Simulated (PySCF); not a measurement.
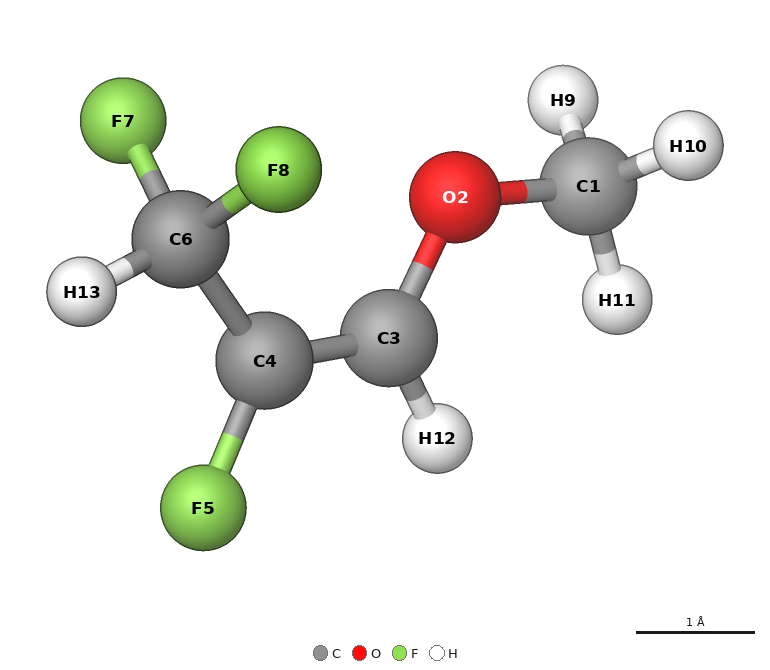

The atoms are numbered. Geometry: an end point of a reaction path computed with GFN2-xTB.

How are the neighbours of atom 2 arranged?

Answer. O2 has 2 neighbours (C1 at 1.41, C3 at 1.33 Å); the arrangement is bent.

What is the geometry at C6?

Answer. C6 has 4 neighbours (C4 at 1.50, F7 at 1.36, F8 at 1.36, H13 at 1.10 Å); the arrangement is tetrahedral.

Describe the coordination of atom 3.

Answer. C3 has 3 neighbours (O2 at 1.33, C4 at 1.34, H12 at 1.09 Å); the arrangement is trigonal planar.

How are the neighbours of atom 4 arranged?

Answer. C4 has 3 neighbours (C3 at 1.34, F5 at 1.36, C6 at 1.50 Å); the arrangement is trigonal planar.

What is the dihedral angle O2–C3–C4–C6?

Answer. 0° in size, that is syn (eclipsed).

Timing: the PBE0/pcSseg-1 NMR shielding run behind this (13 atoms in its input) took 16 s (wall time) on one thread of Arm Neoverse V1, with a peak memory of 0.73 GiB. The host was shared, so the time is rough.
